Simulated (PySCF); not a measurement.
## Electronic structure of C3H10O2Si2 in real space

```yaml
atoms:
  - { symbol: C, position_ang: [-2.7158, -0.8808, 0.0116] }
  - { symbol: C, position_ang: [-1.9400, 0.4105, -0.2023] }
  - { symbol: C, position_ang: [-0.4451, 0.1908, -0.1949] }
  - { symbol: O, position_ang: [0.0787, -0.8806, -0.0031] }
  - { symbol: O, position_ang: [0.2330, 1.2925, -0.4161] }
  - { symbol: Si, position_ang: [1.9195, 1.3802, -0.4548] }
  - { symbol: Si, position_ang: [2.7361, -0.7368, -0.0477] }
  - { symbol: H, position_ang: [-2.4975, -1.5880, -0.7843] }
  - { symbol: H, position_ang: [-2.4307, -1.3389, 0.9550] }
  - { symbol: H, position_ang: [-3.7842, -0.6818, 0.0237] }
  - { symbol: H, position_ang: [-2.2010, 0.8756, -1.1560] }
  - { symbol: H, position_ang: [-2.1649, 1.1382, 0.5818] }
  - { symbol: H, position_ang: [2.1085, 2.4391, 0.5408] }
  - { symbol: H, position_ang: [2.0826, 1.9849, -1.7801] }
  - { symbol: H, position_ang: [2.4070, -1.2477, 1.2824] }
  - { symbol: H, position_ang: [4.2111, -0.6332, -0.0746] }
  - { symbol: H, position_ang: [2.3957, -1.7120, -1.0829] }
```

Geometry: GFN2-xTB.

Computed with PBE0/pcSseg-1, SCF density, gas phase, non-relativistic (PySCF).

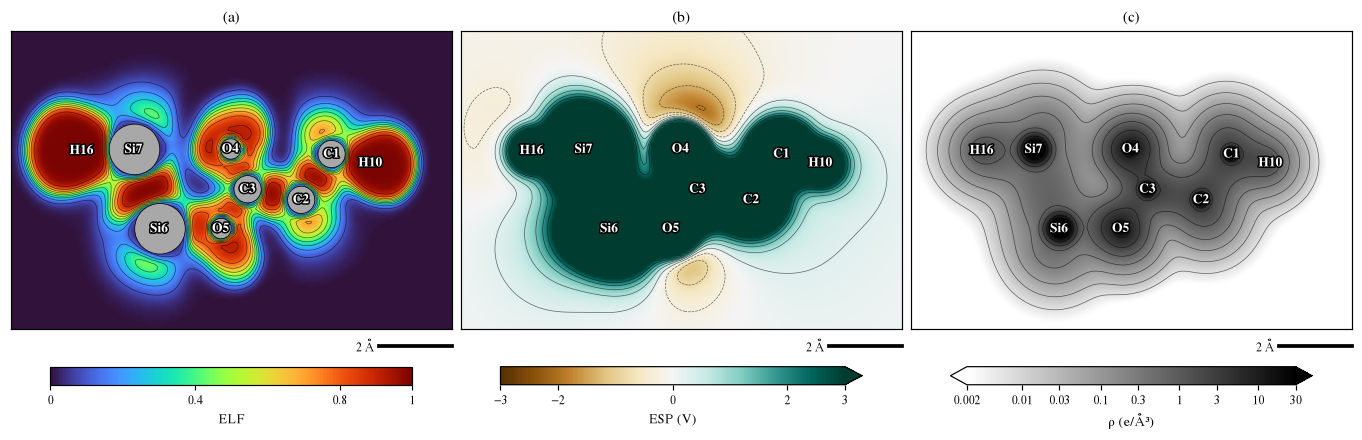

Figure 1. (a) electron localisation function; (b) electrostatic potential; (c) total electron density on the plane of atoms O5, Si6 and Si7. Grey discs cover the atomic cores in the ELF map.

> What do the fields say about this system?

- The plane passes through C, O, Si and H nuclei.
- C–O (1.21 Å): the density is about 3.3 e/Å³ at the midpoint; the ELF peaks at about 0.85 between the atoms (a short, multiple covalent bond).
- C–C (1.51 Å): the density is about 1.7 e/Å³ at the midpoint; the ELF peaks at about 0.95 between the atoms, as expected for a covalent bond.
- Si–O (1.69 Å): ρ at the midpoint is about 1 e/Å³; the ELF peaks at about 0.90 between the atoms, as expected for a shared but strongly polarised pair.
- Si–Si (2.31 Å): the density is about 0.69 e/Å³ at the midpoint; the ELF peaks at about 1 between the atoms (a shared electron pair).
- C–H (1.09 Å): the density is about 2 e/Å³ at the midpoint; the ELF climbs to about 1 towards the hydrogen, as it does in any bond to H: a covalent bond by its length.
- The ELF also peaks beside O5 and O4, away from the bonds: lone-pair regions.
- In this plane, outside the dense part of the molecule, the potential is most negative (−1.9 V) near O4.

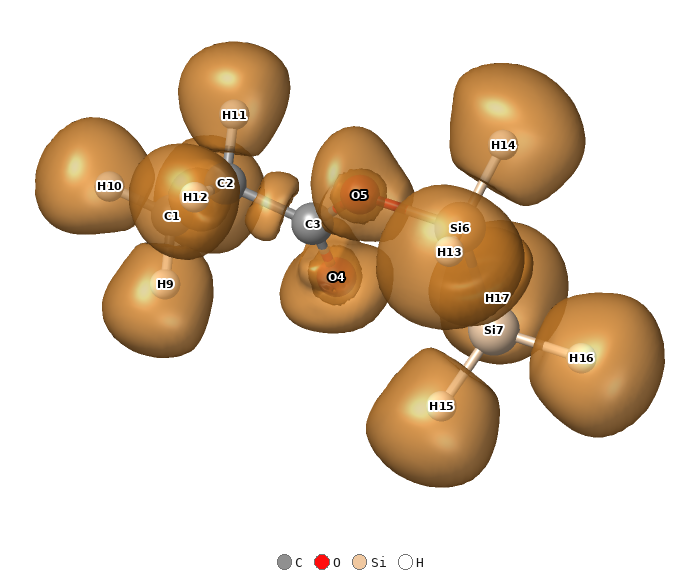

Figure 2. Isosurface of the electron localisation function at 0.75 (orange), seen at an oblique angle. Only the valence region is drawn (cores and ρ < 0.01 e/Å³ removed).

> Identify the bonds, lone pairs and shells in this picture.

At this value the surface marks out two regions between bonded C–C atoms (shared pairs), one region between bonded Si–Si atoms (shared pairs), ten regions around hydrogen nuclei and two regions on O in which the atom's valence shell and bonds are merged.

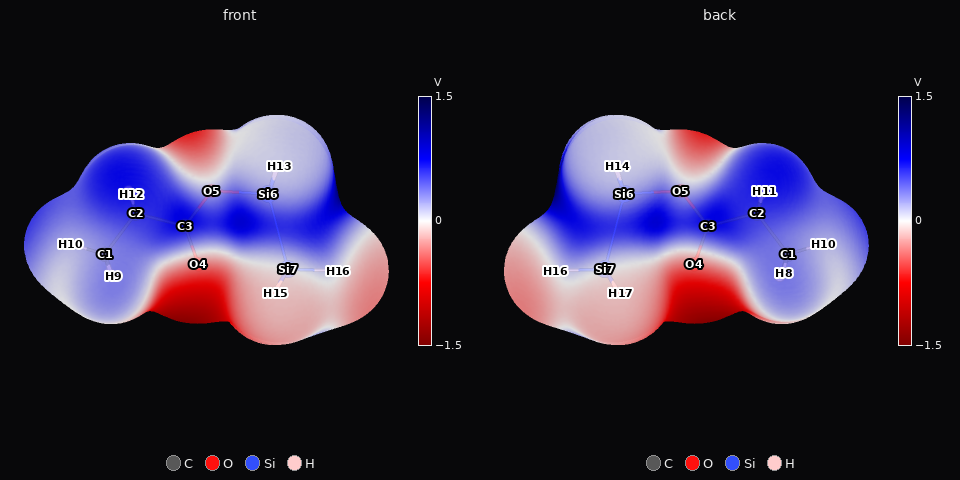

Figure 3. The electrostatic potential painted on the density surface at 0.001 e/bohr³, seen from the front and from behind; red is negative and blue positive.

> Describe the electrostatic potential map.

The most negative region (about −1.3 V, or −30 kcal/mol for a unit charge) lies over O4, the most positive (about +1.3 V, or +30 kcal/mol for a unit charge) over Si6. O4 is a likely acceptor of a hydrogen bond.

Cost: the PBE0/pcSseg-1 NMR shielding run behind this (17 atoms in its input) took 33 s (wall time) on one thread of Arm Neoverse V1, with a peak memory of 0.82 GiB. The host was shared with other jobs, which can slow a run.
